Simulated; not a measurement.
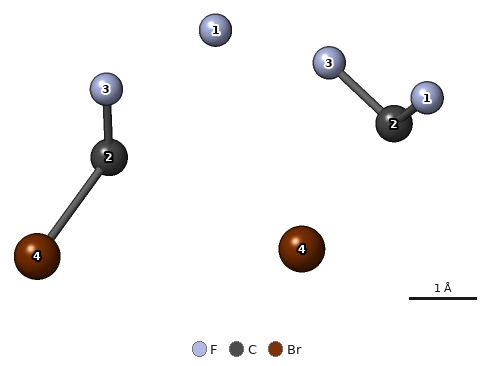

Two geometries of CBrF2 (charge −1), drawn at one scale. One is the start of a relaxation, the other its converged end. Style: ball-and-stick. Shown from a free direction.

Computed with RKS PBE0-D4/def2-TZVPD. (force threshold 0.005 eV/Å; at most 200 steps)

> Which geometry has the lower energy?

The right one is the relaxed one. The atom that moves furthest after the best rigid fit is F1 (1.24 Å). Largest moves by element: F 1.24 Å, C 0.95 Å, Br 0.46 Å. Among the contacts that change: F1–C2 3.361 → 1.351 Å, C2–Br4 2.075 → 2.454 Å, F3–Br4 2.727 → 2.984 Å, C2–F3 1.272 → 1.351 Å. New bonds form, among them: F1–C2 (3.36 → 1.35 Å). After 14 accepted moves (16 points after the start) the energy has fallen by 2.778 eV. Largest force component: 1.6 eV/Å at the start, 0.0049 eV/Å at the end. The line search rejected the trial steps at points 11, 14 of the run, counted from 0.

Limits of the set-up: the start holds two separate molecules, 2.4 Å apart at their closest, whose relative position is a soft coordinate.

Timing: the PBE0-D4/def2-TZVPD run behind this (4 atoms in its input) needed 56 s of wall time on 2 threads of AMD EPYC 7R13. Command: `dft run in.yaml --threads 2 --pin off --events-out ev --progress --plain --max-ram 4352MiB`. The host was shared, and the program was a development build.
